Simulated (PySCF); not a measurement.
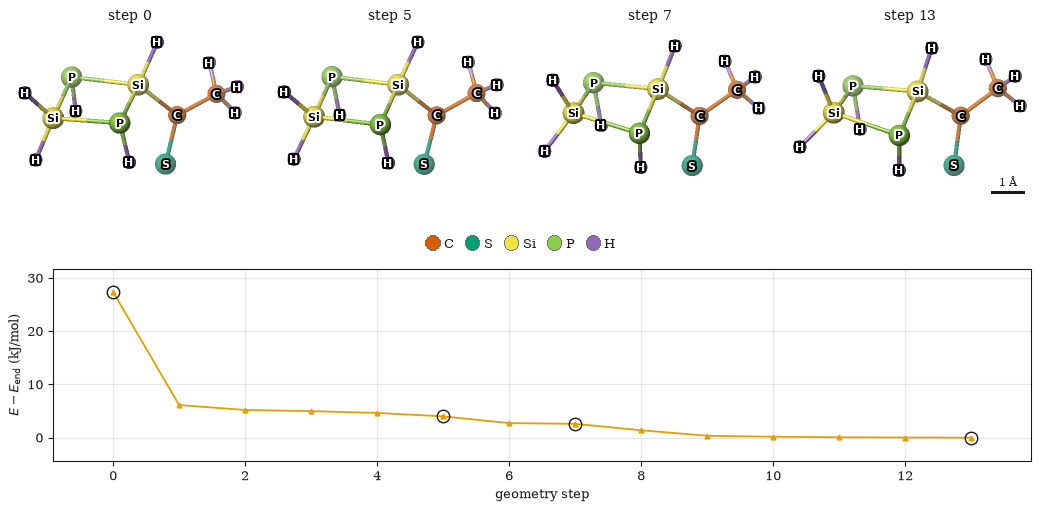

Frames of a relaxation of C$_{2}$H$_{8}$P$_{2}$SSi$_{2}$, marked on the history of the run. A ball-and-stick model, seen at a tilt.

The start comes from GFN2-xTB. Its atoms were then displaced at random by about 0.01 Å.

These are results of PBE0-D3(BJ)/def2-SVP geometry optimisation, gas phase in PySCF, not measurements. 

Describe the path.

The energy falls by 27.4 kJ/mol in 13 geometry steps. The atom that moves furthest after the best rigid fit is an H atom (0.74 Å). By element the largest moves are H 0.74 Å, P 0.40 Å, S 0.27 Å, Si 0.21 Å, C 0.18 Å. Near-neighbour distances that change, for instance: H–P 1.363 → 1.436 Å, H–Si 1.451 → 1.494 Å, H–P 1.393 → 1.436 Å, C–C 1.450 → 1.492 Å. Among the angles between lasting bonds that change: Si–P–H 95.6° → 87.4°, Si–P–H 96.2° → 89.9°, Si–P–Si 81.8° → 77.0°. Among other motions, torsion angles change about P–Si by about 25°, P–Si by about 25°, P–Si by about 20°. The run took 4.7 min on 1 thread of Intel(R) Xeon(R) Platinum 8259CL CPU @ 2.50GHz (shared host). From step 0 to 5: H atoms move most (0.19 Å), energy −23.4 kJ/mol. From step 5 to 7: H atoms move most (0.44 Å), energy −1.40 kJ/mol. From step 7 to 13: an H atom moves most (0.25 Å), energy −2.60 kJ/mol.
